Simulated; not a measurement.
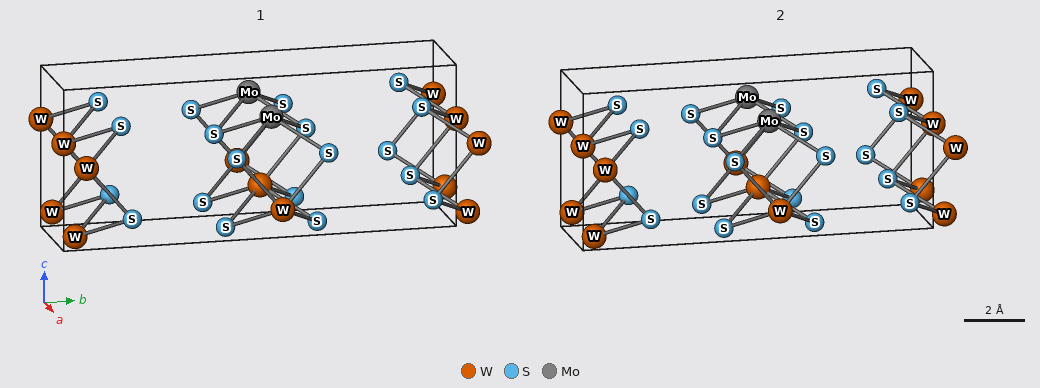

Two geometries of a crystal of MoW₃S₈ (built on the 2H bulk host type), drawn at one scale. One is the start of a relaxation, the other its converged end. The picture is a ball-and-stick view of the cell of the calculation, repeated 2 × 1 × 1 with one cell outlined, seen slightly off an axis.

Theory: DFT, PBE-D3(BJ), plane waves, PAW. (plane-wave cutoff 420 eV; k-point mesh 8 × 2 × 4; occupations fermi dirac; smearing width 0.02 eV; no spin polarisation; cell and atoms relaxed; force threshold 0.005 eV/Å)

Question: Which of the two is the end point?

Answer: Structure 2 is the relaxed one. After 5 accepted moves (6 points after the start) the energy has fallen by 0.756 eV per cell of the calculation. The largest force component goes from 0.8 to 0.0022 eV/Å. The pressure goes from −8.88 to 0.00 GPa. At 1 point the geometry stayed and the basis and grid were re-selected for the new cell (energy shift of 4.5 meV per cell of the calculation at most each time). The largest moves relative to the cell, 0.16 Å, are those of S atoms. Largest moves by element: S 0.16 Å, W 0.01 Å, Mo 0.01 Å. Cell: a 3.244 → 3.153 Å (−2.8 %), b 13.597 → 12.130 Å (−10.8 %), c 5.620 → 5.462 Å (−2.8 %). Volume −15.7 %. Some distances before and after: Mo–W 3.244 → 3.144 Å, W–W 3.244 → 3.153 Å, S–W 2.457 → 2.400 Å, Mo–S 2.457 → 2.402 Å. The space group stays Pmm2 (No. 25).

Run time: the PBE-D3(BJ) relaxation behind this (12 atoms in its input) needed 15 s (wall time) on one NVIDIA H100 GPU, with 2 threads of AMD EPYC 7R13 (Zen 3). The machine was shared, so the time is rough. The program was a development build.
